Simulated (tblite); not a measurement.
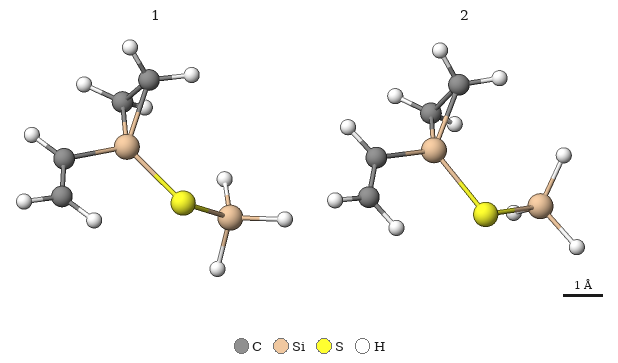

Two geometries of C4H10SSi2, drawn at one scale. One is the start of a relaxation, the other its converged end. A ball-and-stick model, seen at a tilt.

The calculation used tblite, GFN2-xTB geometry optimisation, gas phase. 

Which geometry has the lower energy?

Structure 2 is the relaxed one. An H atom moves most after the best rigid fit: 1.64 Å. By element the largest moves are H 1.64 Å, C 0.35 Å, S 0.34 Å, Si 0.31 Å. Among the contacts that change: S–Si 2.082 → 2.158 Å, C–H 1.125 → 1.081 Å, S–Si 2.105 → 2.144 Å, C–Si 1.852 → 1.885 Å. Bond angles that change, for instance: Si–S–Si 117.1° → 104.8°, C–Si–C 113.6° → 121.5°, C–C–H 114.6° → 122.3°. Among other motions, torsion angles change about S–Si by about 45°, S–Si by about 25°. The energy falls by 10.7 kcal/mol in 163 geometry steps. The run took 1.3 s on 1 thread of Intel(R) Xeon(R) 6975P-C, on a shared host.
